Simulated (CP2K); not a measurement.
# A workflow on AlF3 (SMILES [F][Al]([F])[F])

Aim: a structure relaxation (PM3), then vibrational wavenumbers of AlF3. 

Program for the calculation: CP2K 2026.2.

2 further runs of the same task are left out: 2 set aside as unsound or not needed.

## Step 1: The structure to begin with

AlF3 has 4 atoms, charge 0, and is taken as a singlet. As SMILES, `[F][Al]([F])[F]`. The shape comes from GFN2-xTB, which is rough for such elements, and wasn't checked as a minimum. The run starts from this shape.

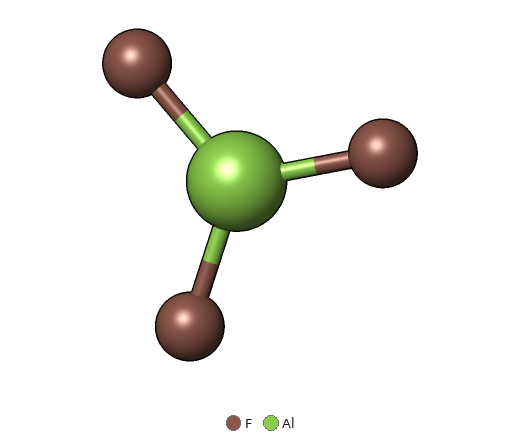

The structure, seen from a chosen angle (fluorine brown, aluminium green).

## Step 2: A structure relaxation at PM3 (run 1)

Contents of gas.inp:

```
&GLOBAL
    PROJECT gas
    RUN_TYPE GEO_OPT
    PRINT_LEVEL LOW
&END GLOBAL

&FORCE_EVAL
    METHOD Quickstep
    &DFT
        &QS
            METHOD PM3
            EPS_DEFAULT 1.0E-10
            &SE
                &COULOMB
                    CUTOFF [angstrom] 50
                    RC_RANGE [angstrom] 0
                &END COULOMB
                &EXCHANGE
                    CUTOFF [angstrom] 50
                    RC_RANGE [angstrom] 0
                &END EXCHANGE
            &END SE
        &END QS
        &POISSON
            PERIODIC NONE
            POISSON_SOLVER ANALYTIC
        &END POISSON
        &SCF
            SCF_GUESS ATOMIC
            EPS_SCF 1.0E-07
            MAX_SCF 100
            ADDED_MOS 2
            &DIAGONALIZATION
                ALGORITHM STANDARD
            &END DIAGONALIZATION
            &MIXING
                METHOD DIRECT_P_MIXING
                ALPHA 0.4
            &END MIXING
        &END SCF
        &PRINT
            &MOMENTS
                PERIODIC F
                REFERENCE COM
                MAX_MOMENT 1
            &END MOMENTS
            &MULLIKEN OFF
            &END MULLIKEN
            &HIRSHFELD OFF
            &END HIRSHFELD
        &END PRINT
    &END DFT
    &SUBSYS
        &CELL
            ABC 14.3 14.1 13.9
            PERIODIC NONE
        &END CELL
        &COORD
            F      8.304115     6.016250     7.904785
            Al     7.450875     6.756050     6.727465
            F      5.995885     6.167830     6.282025
            F      8.052905     8.083750     5.995215
        &END COORD
    &END SUBSYS
&END FORCE_EVAL

&MOTION
    &GEO_OPT
        OPTIMIZER LBFGS
        MAX_ITER 100
        MAX_FORCE 1.0E-04
        RMS_FORCE 6.7E-05
    &END GEO_OPT
    &PRINT
        &TRAJECTORY
            &EACH
                GEO_OPT 1
            &END EACH
        &END TRAJECTORY
        &FORCES ON
            &EACH
                GEO_OPT 1
            &END EACH
        &END FORCES
        &RESTART OFF
        &END RESTART
        &RESTART_HISTORY OFF
        &END RESTART_HISTORY
    &END PRINT
&END MOTION
```

Command:

```
OMP_NUM_THREADS=1 cp2k.psmp gas.inp > gas.out
```

Standard output:

```text
CP2K| version string:                                       CP2K version 2026.2
 CP2K| Input file name                                                   gas.inp

 GLOBAL| Basis set file name                                           BASIS_SET
 GLOBAL| Potential file name                                           POTENTIAL
 GLOBAL| Coordinate file name                                      __STD_INPUT__
 GLOBAL| Method name                                                        CP2K
 GLOBAL| Project name                                                        gas
 GLOBAL| Run type                                                        GEO_OPT
 GLOBAL| FFT library                                                       FFTW3
 GLOBAL| Diagonalization library                                       ScaLAPACK
 GLOBAL| Global print level                                                  LOW
 GLOBAL| Total number of message passing processes                             1
 GLOBAL| Number of threads for this process                                    1
 GLOBAL| CPU model name                                                  UNKNOWN

 GENERATE|  Preliminary Number of Bonds generated:                             0
 GENERATE|  Achieved consistency in connectivity generation.

                                   2008 - 2015

 SEMIEMPIRICAL|                             Coulomb Integral cutoff/taper values
 SEMIEMPIRICAL| Cutoff [a.u.]                                             94.486
 SEMIEMPIRICAL| Taper  [a.u.]                                             94.486
 SEMIEMPIRICAL| Range  [a.u.]                                              0.000

 SEMIEMPIRICAL|                            Exchange Integral cutoff/taper values
 SEMIEMPIRICAL| Cutoff [a.u.]                                             94.486
 SEMIEMPIRICAL| Taper  [a.u.]                                             94.486
 SEMIEMPIRICAL| Range  [a.u.]                                              0.000

 TOTAL NUMBERS AND MAXIMUM NUMBERS

  Total number of            - Atomic kinds:                                   2
                             - Atoms:                                          4
                             - Shell sets:                                     8
                             - Shells:                                         8
                             - Primitive Cartesian functions:                 48
                             - Cartesian basis functions:                     16
                             - Spherical basis functions:                     16

  Maximum angular momentum of the orbital basis functions:                     1

 SCF PARAMETERS         Density guess:                                    ATOMIC
                        --------------------------------------------------------
                        max_scf:                                             100
                        max_scf_history:                                       0
                        max_diis:                                              4
                        --------------------------------------------------------
                        eps_scf:                                        1.00E-07
                        eps_scf_history:                                0.00E+00
                        eps_diis:                                       1.00E-01
                        eps_eigval:                                     1.00E-05
                        --------------------------------------------------------
                        level_shift [a.u.]:                             0.000000
                        added MOs                                         2    0
                        --------------------------------------------------------
                        Mixing method:                           DIRECT_P_MIXING
                        --------------------------------------------------------
                        No outer SCF

 *******************************************************************************
 ***                     STARTING GEOMETRY OPTIMIZATION                      ***
 ***                                 L-BFGS                                  ***
 *******************************************************************************

 L-BFGS| RUNNING THE L-BFGS-B CODE
 L-BFGS| Machine precision = 2.220D-16

 L-BFGS| N =           12    M =            5
 L-BFGS| This problem is unconstrained.

 L-BFGS| At X0         0 variables are exactly at the bounds

 --------------------------
 OPTIMIZATION STEP:      1
 --------------------------

 Extrapolation method: initial_guess

 Number of electrons:                                                         24
 Number of occupied orbitals:                                                 12
 Number of molecular orbitals:                                                14

 Number of orbital functions:                                                 16
 Number of independent orbital functions:                                     16

 SCF WAVEFUNCTION OPTIMIZATION

  Step     Update method      Time    Convergence         Total energy    Change
[... 17 lines left out ...]
  *** SCF run converged in    15 steps ***
[... 6 lines left out ...]
  Total energy [eV]:                                        -1377.93833028204335
[... 2 lines left out ...]
  Heat of formation [kcal/mol]:                              -290.96889092073434
[... 1 line left out ...]
 SE_DIPOLE| Dipole type                                             non-periodic
 SE_DIPOLE| Moment [a.u.]           0.00023459      -0.00027076      -0.00031799
 SE_DIPOLE| Moment [Debye]          0.00059627      -0.00068820      -0.00080825
 SE_DIPOLE| Derivative [a.u.]       0.00000000       0.00000000       0.00000000
[... 16 lines left out ...]
  Step     Update method      Time    Convergence         Total energy    Change
[... 18 lines left out ...]
  *** SCF run converged in    16 steps ***
[... 6 lines left out ...]
  Total energy [eV]:                                        -1374.43292550879119
[... 2 lines left out ...]
  Heat of formation [kcal/mol]:                              -210.13233007231847
[... 1 line left out ...]
 SE_DIPOLE| Dipole type                                             non-periodic
 SE_DIPOLE| Moment [a.u.]           0.00021468      -0.00031746       0.00016020
 SE_DIPOLE| Moment [Debye]          0.00054566      -0.00080691       0.00040720
 SE_DIPOLE| Derivative [a.u.]       0.00000000       0.00000000       0.00000000
[... 14 lines left out ...]
  Step     Update method      Time    Convergence         Total energy    Change
[... 21 lines left out ...]
  *** SCF run converged in    19 steps ***
[... 6 lines left out ...]
  Total energy [eV]:                                        -1377.94942773836055
[... 2 lines left out ...]
  Heat of formation [kcal/mol]:                              -291.22480436322331
[... 1 line left out ...]
 SE_DIPOLE| Dipole type                                             non-periodic
 SE_DIPOLE| Moment [a.u.]           0.00023428      -0.00027350      -0.00029720
 SE_DIPOLE| Moment [Debye]          0.00059549      -0.00069517      -0.00075541
 SE_DIPOLE| Derivative [a.u.]       0.00000000       0.00000000       0.00000000
[... 8 lines left out ...]
 OPT| Total energy [hartree]                                      -50.6387119083
[... 5 lines left out ...]
 OPT| Convergence limit for maximum step size                       0.0030000000
 OPT| Maximum step size is converged                                          NO
[... 2 lines left out ...]
 OPT| Convergence limit for RMS step size                           0.0015000000
 OPT| RMS step size is converged                                              NO
[... 2 lines left out ...]
 OPT| Convergence limit for maximum gradient                        0.0001000000
 OPT| Maximum gradient is converged                                           NO
[... 2 lines left out ...]
 OPT| Convergence limit for RMS gradient                            0.0000670000
 OPT| RMS gradient is converged                                               NO
[... 18 lines left out ...]
  Step     Update method      Time    Convergence         Total energy    Change
[... 16 lines left out ...]
  *** SCF run converged in    14 steps ***
[... 6 lines left out ...]
  Total energy [eV]:                                        -1377.94946170095659
[... 2 lines left out ...]
  Heat of formation [kcal/mol]:                              -291.22558755935523
[... 1 line left out ...]
 SE_DIPOLE| Dipole type                                             non-periodic
 SE_DIPOLE| Moment [a.u.]           0.00021186      -0.00024679      -0.00029664
 SE_DIPOLE| Moment [Debye]          0.00053850      -0.00062727      -0.00075398
 SE_DIPOLE| Derivative [a.u.]       0.00000000       0.00000000       0.00000000

 ENERGY| Total FORCE_EVAL ( QS ) energy [hartree]            -50.638713156403952

 L-BFGS| At iterate    2    f= -5.06387D+01    |proj g|=  1.53993D-05

 OPT| **************************************************************************
 OPT| Step number                                                              2
 OPT| Optimization method                                                  LBFGS
 OPT| Total energy [hartree]                                      -50.6387131564
 OPT| Effective energy change [hartree]                            -0.0000012481
 OPT| Decrease in energy                                                     YES
 OPT| Used time [s]                                                        0.029
 OPT|
 OPT| Maximum step size                                             0.0011736246
 OPT| Convergence limit for maximum step size                       0.0030000000
 OPT| Maximum step size is converged                                         YES
 OPT|
 OPT| RMS step size                                                 0.0006596147
 OPT| Convergence limit for RMS step size                           0.0015000000
 OPT| RMS step size is converged                                             YES
 OPT|
 OPT| Maximum gradient                                              0.0000153993
 OPT| Convergence limit for maximum gradient                        0.0001000000
 OPT| Maximum gradient is converged                                          YES
 OPT|
 OPT| RMS gradient                                                  0.0000088229
 OPT| Convergence limit for RMS gradient                            0.0000670000
 OPT| RMS gradient is converged                                              YES
 OPT| **************************************************************************
 OPT| Estimated peak process memory after this step [MiB]                    139

 *******************************************************************************
 ***                    GEOMETRY OPTIMIZATION COMPLETED                      ***
 *******************************************************************************

 write_final_structure: Optimization converged, writing XYZ file gladly:
  gas-FINAL-1_2.xyz

 write_final_structure: Optimization converged, writing CIF file gladly:
  gas-FINAL-1_2.cif

 write_final_structure: Done!

                    Reevaluating energy at the minimum

 Extrapolation method: ASPC

 Number of electrons:                                                         24
 Number of occupied orbitals:                                                 12
 Number of molecular orbitals:                                                14

 Number of orbital functions:                                                 16
 Number of independent orbital functions:                                     16

 SCF WAVEFUNCTION OPTIMIZATION

  Step     Update method      Time    Convergence         Total energy    Change
  ------------------------------------------------------------------------------
     1 P_Mix/Diag. 0.40E+00    0.0     0.06670194       -50.6136171733 -5.06E+01
     2 P_Mix/Diag. 0.40E+00    0.0     0.05119487       -50.6206199467 -7.00E-03
     3 DIIS/Diag.  0.52E-02    0.0     0.06893723       -50.6259839898 -5.36E-03
     4 DIIS/Diag.  0.32E-02    0.0     0.00463676       -50.6385711436 -1.26E-02
     5 DIIS/Diag.  0.47E-02    0.0     0.00874845       -50.6383782939  1.93E-04
     6 DIIS/Diag.  0.13E-02    0.0     0.02127519       -50.6386693570 -2.91E-04
     7 DIIS/Diag.  0.50E-02    0.0     0.01670243       -50.6382854699  3.84E-04
     8 DIIS/Diag.  0.86E-04    0.0     0.00011076       -50.6387131277 -4.28E-04
     9 DIIS/Diag.  0.18E-04    0.0     0.00005364       -50.6387131530 -2.53E-08
    10 DIIS/Diag.  0.72E-05    0.0     0.00002494       -50.6387131560 -3.03E-09
    11 DIIS/Diag.  0.15E-05    0.0     0.00000288       -50.6387131564 -3.49E-10
    12 DIIS/Diag.  0.35E-06    0.0     0.00000092       -50.6387131564 -1.71E-11
    13 DIIS/Diag.  0.10E-06    0.0     0.00000012       -50.6387131564 -2.00E-12
    14 DIIS/Diag.  0.61E-07    0.0     0.00000005       -50.6387131564 -6.39E-14

  *** SCF run converged in    14 steps ***

  Core-core repulsion energy [eV]:                           1040.45610831086151
  Core Hamiltonian energy [eV]:                             -2426.28426792011624
  Two-electron integral energy [eV]:                           15.75739581659649
  Electronic energy [eV]:                                   -2418.40557001181833

  Total energy [eV]:                                        -1377.94946170095636

  Atomic reference energy [eV]:                              1365.32072596542639
  Heat of formation [kcal/mol]:                              -291.22558755935080

 SE_DIPOLE| Dipole type                                             non-periodic
 SE_DIPOLE| Moment [a.u.]           0.00021186      -0.00024679      -0.00029664
 SE_DIPOLE| Moment [Debye]          0.00053850      -0.00062727      -0.00075398
 SE_DIPOLE| Derivative [a.u.]       0.00000000       0.00000000       0.00000000

 ENERGY| Total FORCE_EVAL ( QS ) energy [hartree]            -50.638713156403988

 MEMORY| Estimated peak process memory [MiB]                                 139

 -------------------------------------------------------------------------------
 -                                                                             -
 -                                T I M I N G                                  -
 -                                                                             -
 -------------------------------------------------------------------------------
 SUBROUTINE                       CALLS  ASD         SELF TIME        TOTAL TIME
                                MAXIMUM       AVERAGE  MAXIMUM  AVERAGE  MAXIMUM
 CP2K                                 1  1.0    0.004    0.004    0.172    0.172
 cp_geo_opt                           1  2.0    0.000    0.000    0.163    0.163
 geoopt_lbfgs                         1  3.0    0.000    0.000    0.162    0.162
 cp_eval_at                           5  4.8    0.001    0.001    0.160    0.160
 qs_energies                          5  6.6    0.000    0.000    0.153    0.153
 scf_env_do_scf                       5  7.6    0.000    0.000    0.142    0.142
 scf_env_do_scf_inner_loop           78  8.6    0.007    0.007    0.142    0.142
 cp_opt_gopt_step                     2  4.0    0.001    0.001    0.133    0.133
 qs_forces                            4  6.0    0.000    0.000    0.131    0.131
 qs_scf_new_mos                      78  9.6    0.001    0.001    0.098    0.098
 calculate_dm_sparse                 82 10.6    0.001    0.001    0.066    0.066
 cp_dbcsr_plus_fm_fm_t               82 11.6    0.001    0.001    0.065    0.065
 dbcsr_multiply_generic              82 12.6    0.003    0.003    0.048    0.048
 rebuild_ks_matrix                   82 10.5    0.000    0.000    0.028    0.028
 qs_ks_update_qs_env                 78  9.6    0.001    0.001    0.028    0.028
 -------------------------------------------------------------------------------

 -------------------------------------------------------------------------------
```

Run time: 0.59 s. Hardware: 1 thread of Arm Neoverse N1, shared host; peak memory 0.14 GiB.

The path in brief:

```csv
step,energy from the first frame kept (eV),largest force (eV/Å)
1,0.0000,0.0317
2,0.0000,0.0010
3,0.0000,0.0010
```

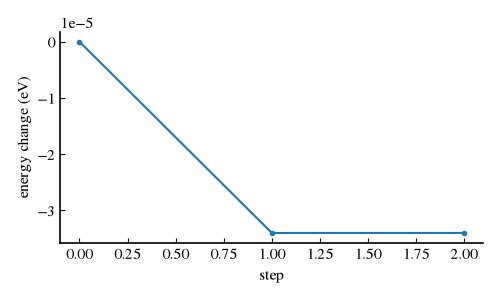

Energy along the run.

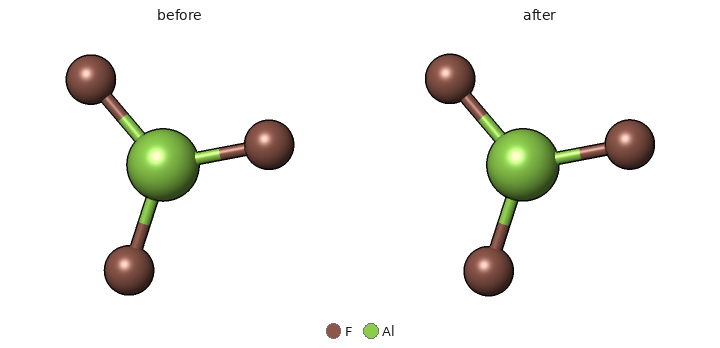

Before and after, at one scale.

After the run. Bond lengths: F1–Al2 1.644 Å, Al2–F3 1.644 Å, Al2–F4 1.644 Å. Angles: F1–Al2–F3 120.0°, F1–Al2–F4 120.0°, F3–Al2–F4 120.0°.

(Continued in part 2 of 2.)
